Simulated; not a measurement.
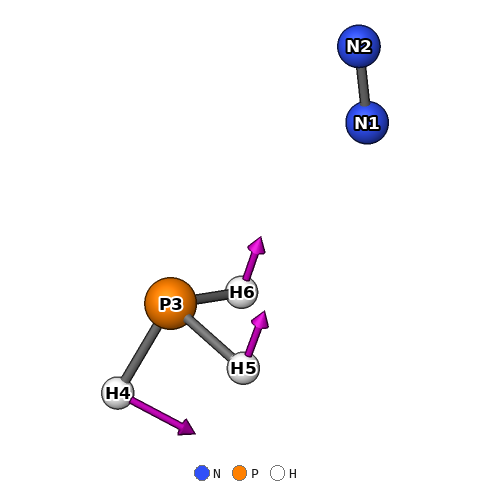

The arrows show one normal mode. Harmonic vibrations computed with RKS PBE0-D4/def2-TZVP at a stationary point of the same level.

At what wavenumber does it lie?

89 cm⁻¹; it is mode 5 of 12 counted from the lowest.

Run time: the PBE0-D4/def2-TZVP vibrational analysis behind this (6 atoms in its input) needed 31 s of wall time on 2 threads of Arm Neoverse V1. The host was shared, and the program was a development build.
